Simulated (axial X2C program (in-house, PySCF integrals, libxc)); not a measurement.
## Run report: OsP, relativistic diatomic calculation

- system: OsP. The reference is closed-shell OsP⁺; the roots are the vertical energy changes on adding an electron to it, which gives states of OsP. The distance is the PBE0 minimum at charge 0.
- method: EOM-EA-CCSD, two-component X2C with atomic mean-field Coulomb and Gaunt terms, Os dyall-acv3z, P dyall-av3z (cores contracted) (axial X2C program (in-house, PySCF integrals, libxc))

The input:
```
{"zs": [76, 15], "q": 0, "bas": ["dyall-acv3z", "dyall-av3z"], "r0": 2.18, "eom": "ea", "thr": -2.0, "nmax": 92, "grid": [1, 0.96, 1.045, 0.92, 1.09, 1.15]}
```

The line is the task of a batch: nuclear charges, charge, bases, a first guess of the distance and further settings. This report covers the levels named above. The log is that of the reference distance 2.013 Å.

Hardware: 1 thread of Arm Neoverse V2, 24 GiB of memory available, shared host.

The run was one of a batch that the task file lists, launched with:
```bash
python <driver script> task.json out
```

Output:
```
two-component X2C + atomic mean field  HF
basis functions 249  fitting functions 1258  grid points 5077
iter        total energy     max residual
   1     -17591.278388208     1.07e+00
   2     -17591.323722124     1.92e-02
   3     -17591.326033599     9.01e-02
   4     -17591.327679499     2.86e-02
   5     -17591.328117836     2.08e-02
   6     -17591.328526806     1.70e-02
   7     -17591.328767871     2.25e-03
   8     -17591.328897040     4.08e-03
   9     -17591.328993618     5.53e-03
  10     -17591.329031553     2.49e-03
  11     -17591.329044080     4.40e-04
  12     -17591.329049168     9.95e-04
  13     -17591.329053152     8.82e-04
  14     -17591.329055139     2.41e-04
  15     -17591.329055595     5.11e-05
  16     -17591.329055674     6.14e-05
  17     -17591.329055695     1.92e-05
  18     -17591.329055701     6.21e-06
  19     -17591.329055702     5.57e-06
  20     -17591.329055703     1.28e-06
converged
one-electron -24697.37404266  Coulomb 7183.61753196  exact exchange -361.80905295  xc functional 0.00000000  nuclear repulsion 299.68307027  atomic mean-field constant -15.44656233
correlated 12  virtual 318  natural virtual 92  E(MP2) -0.416697146  MP2 remainder -0.057879152
iter   CCSD correlation   residual
   1     -0.322651409   2.95e-01
   2     -0.345195168   1.55e-01
   3     -0.354766974   7.29e-02
   4     -0.357272556   4.03e-02
   5     -0.358972687   2.50e-02
   6     -0.359341901   1.33e-02
   7     -0.359542964   8.39e-03
   8     -0.359745504   5.77e-03
   9     -0.359746836   4.16e-03
  10     -0.359878722   2.60e-03
  11     -0.359849418   1.39e-03
  12     -0.359873294   6.81e-04
  13     -0.359871091   3.56e-04
  14     -0.359871287   2.05e-04
  15     -0.359871737   1.20e-04
  16     -0.359870263   8.04e-05
  17     -0.359868917   5.54e-05
  18     -0.359868213   3.93e-05
  19     -0.359866717   2.89e-05
  20     -0.359866766   2.16e-05
  21     -0.359866077   1.59e-05
  22     -0.359865941   1.03e-05
  23     -0.359865961   5.86e-06
  24     -0.359865866   3.43e-06
  25     -0.359865866   2.30e-06
(T) -0.026342920484354607  T1 0.0726  D1 0.1197  max T2 0.139
EOM-EA-CCSD roots
2*Omega      energy/Eh   energy/eV  one-particle weight
    1      -0.25975630     -7.0683      0.935
    1      -0.21023276     -5.7207      0.940
    1      -0.15383020     -4.1859      0.000
    1      -0.13101860     -3.5652      0.829
    1      -0.12380355     -3.3689      0.033
    3      -0.24243430     -6.5970      0.918
    3      -0.14404202     -3.9196      0.043
    3      -0.12385685     -3.3703      0.008
    3      -0.11858018     -3.2267      0.534
    5      -0.28570832     -7.7745      0.886
    5      -0.15539065     -4.2284      0.002
    7      -0.13745388     -3.7403      0.000
```

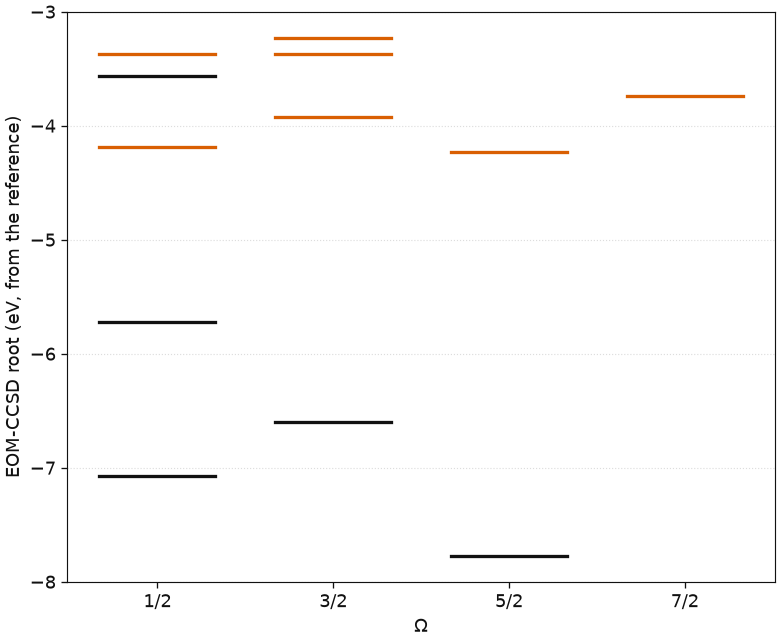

**Figure 1.** EOM-CCSD roots by Ω at 2.01 Å; roots whose one-particle weight is under 0.8 have the second colour. The lowest has Ω = 5/2 and lies at −7.775 eV, with one-particle weight 0.89. 7 of the 12 roots are less well described at this level.

Key numbers:

- outcome: converged
- HF energy of the reference OsP⁺: −17591.32906 hartree
- MP2 energy of the reference OsP⁺: −17591.74575 hartree
- CCSD energy of the reference OsP⁺ (with the MP2 share of the virtual spinors left out of the coupled-cluster step): −17591.74680 hartree
- CCSD(T) energy of the reference OsP⁺: −17591.77314 hartree
- T1 diagnostic (spinor form; for a closed shell √2 times the usual value): 0.073
- wall time: 22 s
- peak memory: 0.82 GiB
